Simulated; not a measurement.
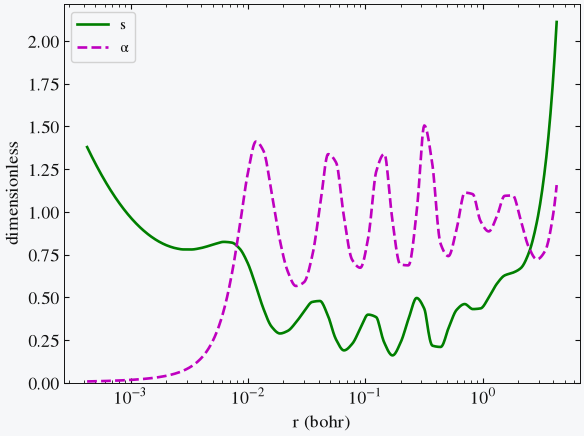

The neutral oganesson atom; electrons: [Rn] 5f14 6d10 7s2 7p6. Computed with the in-house radial solver: scalar-relativistic Kohn-Sham, r2SCAN, spin-polarised, spherical densities, finite nucleus.

```
Z 118
configuration [Rn] 5f14 6d10 7s2 7p6 6f0 7d0
relativity scalar-relativistic
functional r2scan,r2scan
spin polarised
nucleus finite rms 6.1352 fm
c 137.035999084
```

Launched within a batch that task.json describes:
```bash
python run_ks.py task.json out
```

The plot shows the reduced density gradient s and the kinetic indicator α = (τ − τW)/τunif, the ingredients of GGAs and meta-GGAs.

**Describe it and give its main numbers.**

s starts near 1.38 at the inner end, has maxima between the shells at r = 0.0062 bohr (0.82), 0.041 bohr (0.48), 0.11 bohr (0.40), 0.27 bohr (0.50) and 0.71 bohr (0.46), and grows in the tail, to 2.1 at 4.3 bohr. α peaks at r = 0.012 bohr (1.4), 0.049 bohr (1.3), 0.15 bohr (1.3), 0.32 bohr (1.5), 0.71 bohr (1.1) and 1.8 bohr (1.1), where shells overlap, and is small where one s orbital dominates. In the tail α rises again, to 1.2 at the end, as it does where the highest occupied level has l > 0.

The run behind this took 0.33 s on one thread of AMD EPYC 7R43. The host was shared with other jobs.
